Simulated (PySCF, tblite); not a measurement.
# C₆H₇BO₃: geometry, infrared bands and NMR shifts

Wanted: the infrared bands and NMR shifts of C₆H₇BO₃ (`OB(O)c1ccccc1O`), by calculation.

Computed with tblite 0.8.0 and PySCF 2.14.0, with density-fitted response routines of our own, on a single molecule in the gas phase. Atoms are numbered from 0 throughout.

## Step 1: The starting structure

17 atoms, charge 0, multiplicity 1; geometry from: force field or distance geometry start.

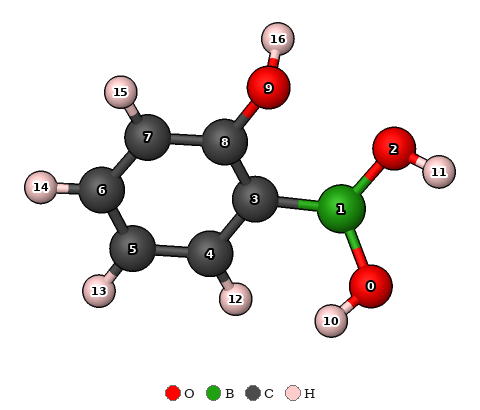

The starting geometry (oxygen red, boron green, carbon dark grey, hydrogen pink), atoms numbered.

## Step 2: Relaxing the molecule with GFN2-xTB

Job settings and geometry (Å):

```
{"job": {"kind": "relax", "xc": "GFN2-xTB", "basis": "xTB"}, "charge": 0, "multiplicity": 1}
O      2.822600    -0.780000     0.123600
B      1.901600     0.304000    -0.299500
O      2.426800     1.672900    -0.135600
C      0.387400     0.002100    -0.172300
C     -0.025400    -1.271500    -0.571800
C     -1.363500    -1.610300    -0.498500
C     -2.268800    -0.687300    -0.004400
C     -1.833700     0.558800     0.408900
C     -0.504100     0.904300     0.328100
O     -0.114900     2.175400     0.750900
H      2.324200    -1.514400     0.574000
H      3.283500     1.618600     0.329700
H      0.703500    -1.979000    -0.956600
H     -1.657300    -2.597200    -0.825900
H     -3.312000    -0.977400     0.054500
H     -2.582600     1.259300     0.802900
H     -0.194500     2.933800     0.082300
```

On the command line:

```bash
$ OMP_NUM_THREADS=1 python probes_run.py task.json out
```

One launch serves the whole session: the jobs run in the order shown.

Output:

```text
step      E/eV     max force
  0    -812.90472    4.245
  1    -813.42589    2.250
  2    -813.61303    1.829
  3    -813.68181    1.087
  4    -813.75077    0.492
  5    -813.77279    0.473
  6    -813.80810    0.525
  7    -813.83754    0.601
  8    -813.87126    0.522
  9    -813.89344    0.325
 10    -813.90601    0.214
 11    -813.91281    0.200
 12    -813.91896    0.221
 13    -813.92589    0.231
 14    -813.93363    0.273
 15    -813.94420    0.298
 16    -813.96017    0.430
 17    -813.98468    0.762
 18    -814.01123    0.528
 19    -814.02037    1.665
 20    -814.07275    0.597
 21    -814.10319    0.520
 22    -814.11349    2.343
 23    -814.17740    0.589
 24    -814.20289    0.582
 25    -814.23713    1.601
 26    -814.26467    0.341
 27    -814.27639    0.300
 28    -814.30039    0.839
 29    -814.31480    0.279
 30    -814.32504    0.320
 31    -814.33597    0.306
 32    -814.34264    0.216
 33    -814.34939    0.160
 34    -814.35583    0.144
 35    -814.36079    0.164
 36    -814.36487    0.149
 37    -814.36752    0.119
 38    -814.36919    0.106
 39    -814.37078    0.097
 40    -814.37286    0.111
 41    -814.37531    0.109
 42    -814.37734    0.097
 43    -814.37875    0.085
 44    -814.38007    0.080
 45    -814.38172    0.088
 46    -814.38355    0.094
 47    -814.38511    0.087
 48    -814.38618    0.069
 49    -814.38695    0.054
 50    -814.38756    0.052
 51    -814.38810    0.060
 52    -814.38874    0.065
 53    -814.38965    0.070
 54    -814.39082    0.076
 55    -814.39206    0.069
 56    -814.39309    0.064
 57    -814.39403    0.073
 58    -814.39516    0.080
 59    -814.39645    0.082
 60    -814.39760    0.076
 61    -814.39853    0.077
 62    -814.39937    0.070
 63    -814.40027    0.067
 64    -814.40126    0.101
 65    -814.40222    0.095
 66    -814.40310    0.082
 67    -814.40393    0.072
 68    -814.40472    0.080
 69    -814.40551    0.106
 70    -814.40637    0.065
 71    -814.40719    0.070
 72    -814.40780    0.081
 73    -814.40841    0.073
 74    -814.40915    0.105
 75    -814.40993    0.093
 76    -814.41063    0.066
 77    -814.41113    0.050
 78    -814.41139    0.052
 79    -814.41166    0.048
 80    -814.41198    0.042
 81    -814.41227    0.041
 82    -814.41257    0.048
 83    -814.41291    0.067
 84    -814.41327    0.055
 85    -814.41359    0.061
 86    -814.41391    0.060
 87    -814.41427    0.051
 88    -814.41466    0.046
 89    -814.41491    0.030
 90    -814.41502    0.056
 91    -814.41517    0.029
 92    -814.41531    0.023
 93    -814.41543    0.025
 94    -814.41551    0.025
 95    -814.41560    0.022
 96    -814.41571    0.025
 97    -814.41584    0.029
 98    -814.41594    0.028
 99    -814.41601    0.024
100    -814.41609    0.021
101    -814.41616    0.024
102    -814.41625    0.026
103    -814.41636    0.044
104    -814.41648    0.023
105    -814.41657    0.019
106    -814.41663    0.019
107    -814.41669    0.021
108    -814.41675    0.025
109    -814.41679    0.014
110    -814.41682    0.008
```

Step by step: (not every step is listed)

```
step  energy from step 0 (eV)  largest force (eV/Å)
   0                   0.0000                4.2447
   1                  -0.5212                2.2504
   2                  -0.7083                1.8285
   3                  -0.7771                1.0865
   4                  -0.8460                0.4917
   5                  -0.8681                0.4731
   6                  -0.9034                0.5245
   7                  -0.9328                0.6007
   8                  -0.9665                0.5223
  17                  -1.0800                0.7621
  26                  -1.3600                0.3412
  35                  -1.4561                0.1637
  44                  -1.4754                0.0796
  53                  -1.4849                0.0701
  62                  -1.4946                0.0702
  71                  -1.5025                0.0704
  80                  -1.5073                0.0416
  89                  -1.5102                0.0301
  98                  -1.5112                0.0278
 105                  -1.5118                0.0193
 106                  -1.5119                0.0193
 107                  -1.5120                0.0210
 108                  -1.5120                0.0254
 109                  -1.5121                0.0141
 110                  -1.5121                0.0085
```

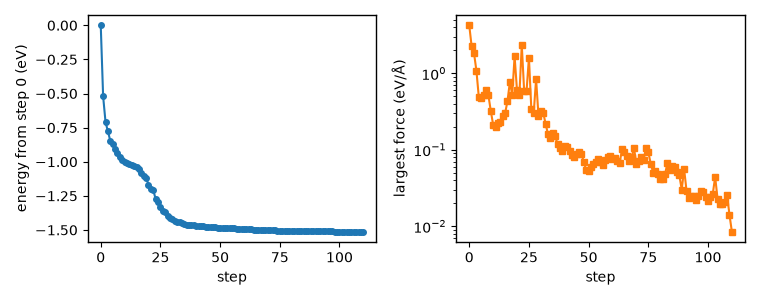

Energy and largest force along the relaxation.

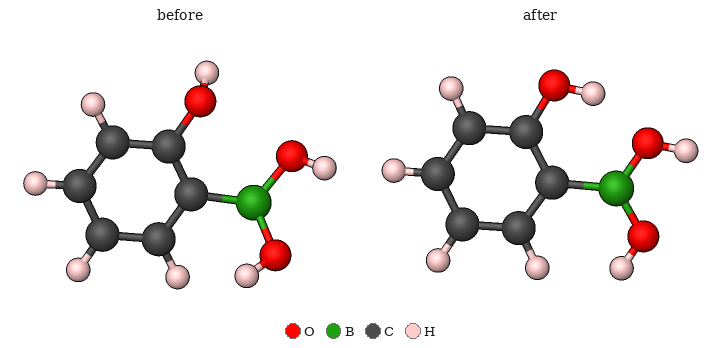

Before and after, at one scale.

Close pairs (by a distance rule), those that changed most:

```
  bond  before (Å)  after (Å)  change (Å)
 O0–B1       1.484      1.358      -0.126
 B1–O2       1.475      1.364      -0.111
 C8–O9       1.395      1.349      -0.046
O9–H16       1.014      0.971      -0.043
 C3–C8       1.364      1.406      +0.043
O0–H10       0.995      0.955      -0.040
 B1–C3       1.549      1.576      +0.027
C7–H15       1.099      1.079      -0.020
```

The end geometry stands in the next job.

## Step 3: Vibrational analysis with GFN2-xTB

Job settings and geometry (Å):

```
{"job": {"kind": "ir", "xc": "GFN2-xTB", "basis": "xTB"}, "charge": 0, "multiplicity": 1}
O      2.895234    -0.526612    -0.223194
B      1.894840     0.361523     0.012830
O      2.277408     1.641743     0.288678
C      0.361647    -0.002774    -0.014347
C     -0.064686    -1.303299    -0.300420
C     -1.399084    -1.652246    -0.331443
C     -2.363437    -0.688960    -0.073785
C     -1.983468     0.604479     0.211192
C     -0.633923     0.956015     0.243383
O     -0.340487     2.241271     0.529894
H      2.634922    -1.426061    -0.412691
H      3.227492     1.767025     0.278936
H      0.674369    -2.067962    -0.505322
H     -1.688282    -2.667766    -0.556446
H     -3.411186    -0.950370    -0.094562
H     -2.712372     1.372602     0.416392
H      0.624015     2.353421     0.520996
```

Output:

```text
mode    cm-1     km/mol
  1      36.9      0.61
  2     110.4      0.53
  3     202.6      4.18
  4     224.2      0.06
  5     323.1      2.11
  6     346.7      6.01
  7     376.2      0.44
  8     449.0     28.18
  9     483.5      0.01
 10     516.8      4.66
 11     541.8     65.22
 12     548.3      2.68
 13     563.0      3.03
 14     605.1     38.47
 15     651.5    380.63
 16     684.3      1.35
 17     704.1    120.76
 18     777.3     22.96
 19     829.5     16.04
 20     874.3      2.65
 21     905.6      0.58
 22     925.5      0.13
 23     936.3    162.68
 24     959.8    102.76
 25    1047.9     42.83
 26    1094.8     17.01
 27    1142.5     30.26
 28    1178.2     41.74
 29    1190.4    237.17
 30    1239.7    167.13
 31    1260.9    189.13
 32    1275.3    384.18
 33    1287.4     52.92
 34    1338.4     49.80
 35    1439.9    114.46
 36    1468.3    150.90
 37    1571.4     66.09
 38    1603.8     82.33
 39    3037.6     54.99
 40    3078.0     16.74
 41    3090.1     66.73
 42    3106.2     28.25
 43    3395.9    207.11
 44    3607.2     16.03
 45    3646.0     16.14
```

Which atoms move in the most intense modes:

```
cm⁻¹  km/mol                               atoms
 652   380.6                  H16 50 %, H11 24 %
 936   162.7                   H10 71 %, O2 14 %
1190   237.2        H16 39 %, H12 14 %, H13 13 %
1240   167.1                    B1 59 %, O2 12 %
1261   189.1                   H12 38 %, C3 23 %
1275   384.2                    B1 44 %, C3 12 %
1468   150.9  C8 19 %, C4 14 %, C7 13 %, C3 12 %
3396   207.1                            H16 94 %
```

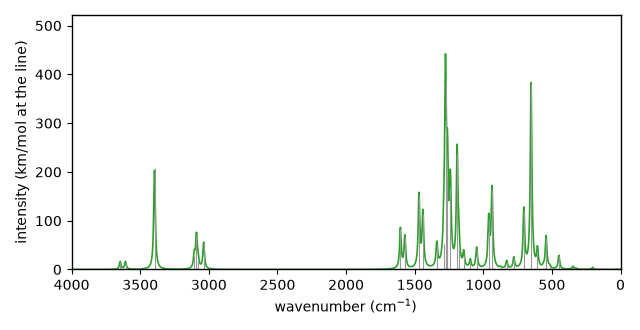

The infrared spectrum from these modes, unscaled. Lines are broadened to a width of 14 cm⁻¹ (Lorentzian).

## Step 4: Nuclear shieldings: PBE0/pcSseg-1

The job, as its differences from that of step 3:

```diff
@@ -1,2 +1,2 @@
-{"job": {"kind": "ir", "xc": "GFN2-xTB", "basis": "xTB"}, "charge": 0, "multiplicity": 1}
+{"job": {"kind": "nmr", "xc": "PBE0", "basis": "pcSseg-1"}, "charge": 0, "multiplicity": 1}
 O      2.895234    -0.526612    -0.223194
```

Method: GIAO PBE0/pcSseg-1 NMR shielding, non-relativistic, gas phase.

Output:

```text
coarse grid: 15200 points
cycle   1  E = -482.6479375866  dE =  1.922e+00  |g| = 9.822e-01  |ddm| = 4.079e+00
cycle   2  E = -482.5206810148  dE =  1.273e-01  |g| = 1.318e+00  |ddm| = 1.663e+00
cycle   3  E = -482.8197036039  dE = -2.990e-01  |g| = 1.322e-01  |ddm| = 1.019e+00
cycle   4  E = -482.8233135055  dE = -3.610e-03  |g| = 4.960e-02  |ddm| = 1.658e-01
cycle   5  E = -482.8238350005  dE = -5.215e-04  |g| = 1.746e-02  |ddm| = 5.975e-02
cycle   6  E = -482.8239035122  dE = -6.851e-05  |g| = 4.538e-03  |ddm| = 1.944e-02
cycle   7  E = -482.8239083960  dE = -4.884e-06  |g| = 1.403e-03  |ddm| = 5.046e-03
final grid: 149688 points
cycle   8  E = -482.9084534869  dE = -4.309e-05  |g| = 1.190e-02  |ddm| = 4.410e-02
cycle   9  E = -482.9084190224  dE =  3.446e-05  |g| = 1.795e-02  |ddm| = 2.439e-02
cycle  10  E = -482.9084821955  dE = -6.317e-05  |g| = 1.224e-03  |ddm| = 1.514e-02
cycle  11  E = -482.9084824983  dE = -3.028e-07  |g| = 3.517e-04  |ddm| = 1.409e-03
cycle  12  E = -482.9084825196  dE = -2.134e-08  |g| = 1.393e-04  |ddm| = 3.862e-04
cycle  13  E = -482.9084825240  dE = -4.439e-09  |g| = 4.112e-05  |ddm| = 1.583e-04
cycle  14  E = -482.9084825245  dE = -4.181e-10  |g| = 1.460e-05  |ddm| = 5.412e-05
converged SCF energy = -482.9084825245

GIAO shielding tensors (ppm)
atom      isotropic    diamagn.    paramagn.     s11        s22        s33       span
  0 O      228.011     386.462    -158.451    117.776    266.646    299.610    181.833
  1 B       73.850     196.518    -122.668     62.523     69.396     89.630     27.107
  2 O      229.227     389.512    -160.285    148.144    266.460    273.076    124.933
  3 C       71.796     263.677    -191.881      0.784     33.344    181.260    180.476
  4 C       48.915     255.524    -206.608    -66.145     42.498    170.393    236.538
  5 C       64.532     253.321    -188.788    -39.999     54.974    178.622    218.621
  6 C       46.943     255.102    -208.159    -64.424     31.270    173.983    238.407
  7 C       64.922     253.568    -188.646    -23.132     52.153    165.746    188.878
  8 C       13.565     250.062    -236.498    -78.331      1.244    117.780    196.111
  9 O      194.680     389.723    -195.043    123.721    204.431    255.886    132.165
 10 H       26.595      32.856      -6.261     18.138     25.286     36.359     18.221
 11 H       27.124      29.847      -2.722     20.218     23.348     37.807     17.589
 12 H       24.449      34.346      -9.897     20.356     23.595     29.396      9.040
 13 H       24.711      30.743      -6.033     21.318     25.565     27.250      5.931
 14 H       24.030      29.799      -5.769     20.985     24.425     26.680      5.695
 15 H       24.534      30.360      -5.825     20.897     24.704     28.003      7.106
 16 H       22.947      32.808      -9.861     10.183     21.854     36.803     26.620
```

Wall time 2.8 min (1 thread of Intel Xeon at 2.50GHz, shared host); peak memory 0.94 GiB.

Shifts follow as δ = σ(reference) − σ, with reference shieldings (ppm) from runs at the same level and on the same kind of geometry: 1H TMS 31.72, 13C TMS 186.9, 17O H2O 336.1, 11B BF3·OEt2 100.1. The references are single molecules in the gas phase, so shifts against H2O, NH3, PH3, H3PO4 or CFCl3 are not on the usual liquid scales and can be off by tens of ppm. Atoms listed in one row are averaged.

```
   atoms                        environment  σ (ppm)  δ (ppm)  δ scaled to CDCl3
      C8     aromatic carbon bearing oxygen     13.6    173.4              167.3
      C6                        aromatic CH     46.9    140.0              134.7
      C4                        aromatic CH     48.9    138.0              132.8
      C5                        aromatic CH     64.5    122.4              117.5
      C7                        aromatic CH     64.9    122.0              117.2
      C3        substituted aromatic carbon     71.8    115.1              110.5
     H16   hydrogen on a phenol-type oxygen    22.95     8.77                  –
     H14         hydrogen on an aromatic CH    24.03     7.69               7.35
     H12         hydrogen on an aromatic CH    24.45     7.27               6.96
     H15         hydrogen on an aromatic CH    24.53     7.18               6.88
     H13         hydrogen on an aromatic CH    24.71     7.01               6.71
H10, H11  hydrogen on an oxygen bonded to B    26.86     4.86                  –
      O9                 phenol-type oxygen    194.7    141.4                  –
  O0, O2              oxygen bonded to B, H    228.6    107.5                  –
      B1             boron bonded to C, 2 O     73.9     26.2                  –
```

The scaled column applies a straight-line fit of computed shieldings to shifts measured in CDCl3 (root-mean-square error 0.16 ppm for H, 1.9 ppm for C).

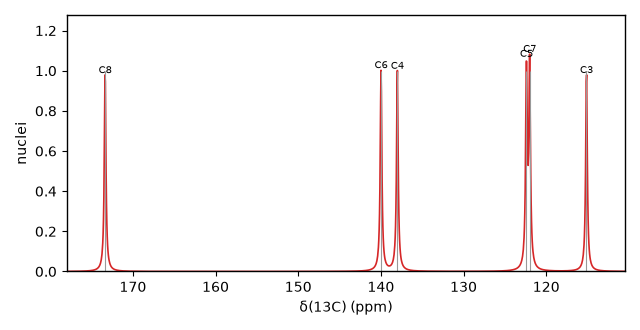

13C lines at the computed shifts, without couplings. Lines are broadened to a width of 0.23 ppm (Lorentzian).

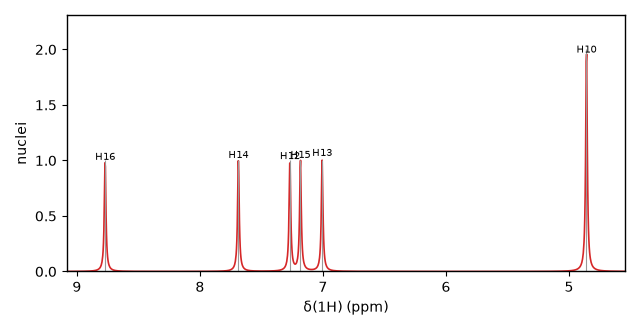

1H lines at the computed shifts, without couplings. Lines are broadened to a width of 0.02 ppm (Lorentzian).

The run also stored atomic charges by several schemes (e):

```
 atoms  Mulliken    IAO  Hirshfeld  ESP fit
O0, O2     -0.43  -0.55      -0.24    -0.75
    B1      0.66   0.48       0.24     0.74
    C3     -0.33  -0.23      -0.12    -0.42
    C4     -0.12  -0.12      -0.05    -0.11
    C5     -0.07  -0.18      -0.07    -0.19
    C6     -0.05  -0.13      -0.04    -0.11
    C7     -0.09  -0.19      -0.07    -0.33
    C8      0.17   0.25       0.09     0.53
    O9     -0.38  -0.48      -0.19    -0.61
```

Hirshfeld charges:

O0 -0.26; B1 0.24; O2 -0.22; C3 -0.12; C4 -0.05; C5 -0.07; C6 -0.04; C7 -0.07; C8 0.09; O9 -0.19; H10 0.18; H11 0.19; H12 0.04; H13 0.05; H14 0.05; H15 0.05; H16 0.13

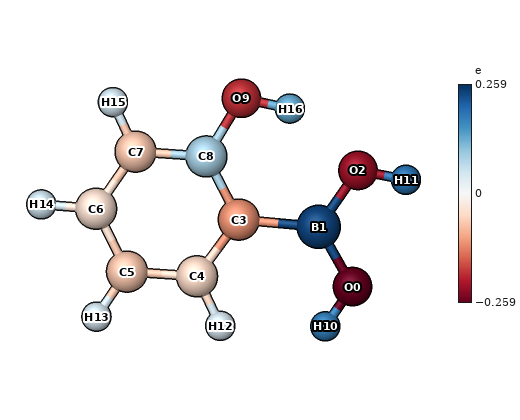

Hirshfeld charges, as colours on the atoms.

Mayer bond orders: O0–B1 1.22, B1–O2 1.15, B1–C3 0.88, C3–C4 1.41, C4–C5 1.50, C5–C6 1.39, C6–C7 1.47, C7–C8 1.39, C8–O9 1.14, C8–C3 1.32.

Ring of atoms C3, C4, C5, C6, C7, C8: NICS(0) -8.1, NICS(1) -10.3, NICS(1)zz -25.0 ppm (means of both faces).

Orbitals, density, ELF and potential are computed afterwards from the orbital file.

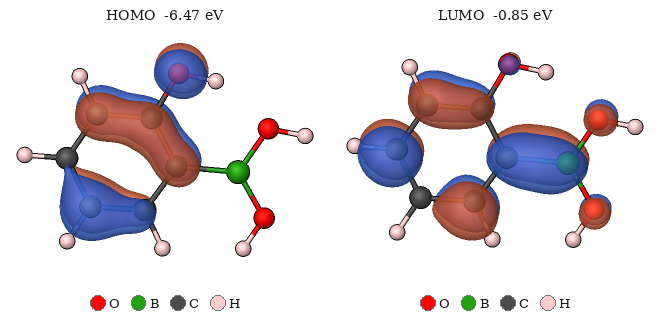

Frontier orbitals at PBE0/pcSseg-1; each surface holds 70 % of the orbital's density, blue and red mark the sign.

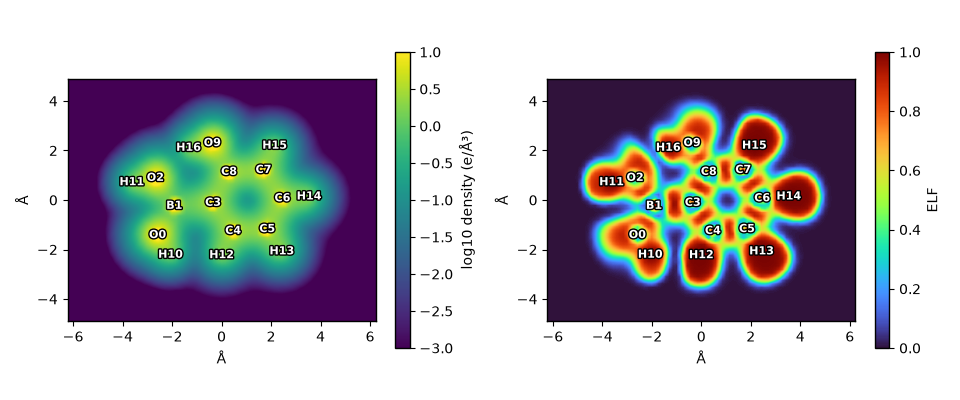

Density (left) and ELF (right) in a plane through or near 17 of the atoms.

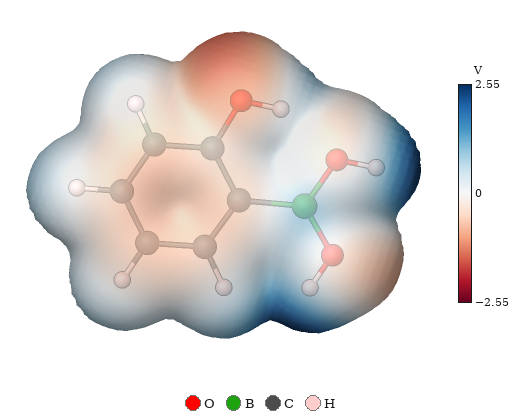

The potential that a unit positive charge feels on the 0.002 e/bohr³ surface, from -1.38 V near O9 to 2.55 V near H10.

## Step 5: Summary of results

| quantity | value |
| --- | --- |
| strongest single infrared mode (GFN2-xTB) | 1275 cm⁻¹, 384 km/mol |
| zero-point energy (GFN2-xTB) | 78.2 kcal/mol |
| 13C shifts against TMS (PBE0/pcSseg-1) | 173.4, 140.0, 138.0, 122.4, 122.0, 115.1 ppm |
| 1H shifts against TMS (PBE0/pcSseg-1, means over atoms taken as alike) | 8.77, 7.69, 7.27, 7.18, 7.01, 4.86 ppm |
| 17O shifts against H2O (PBE0/pcSseg-1, means over atoms taken as alike) | 141.4, 107.5 ppm |
| 11B shifts against BF3·OEt2 (PBE0/pcSseg-1) | 26.2 ppm |
| surface potential, least and greatest | -1.38 V and 2.55 V |

**Reading.** The optimisation took 110 steps and gained 1.512 eV; among the close pairs (by a distance rule), O0–B1 changed most, from 1.484 to 1.358 Å. No mode is imaginary among the 45: a minimum at this level. The strongest single mode, at 1275 cm⁻¹, is spread over many atoms; the largest shares are those of B1, C3. GFN2-xTB is a fitted tight-binding method: band positions and strengths are rough. Its intensities can rank the bands wrongly. NICS(1)zz of -25 ppm above the planar ring from C3 marks a diatropic (aromatic) ring current. At PBE0/pcSseg-1, counted by nearest atom on the grid, the HOMO lies on C5 21 %; O9 20 %, the LUMO on C3, C6 about 17 % each; B1 15 %.
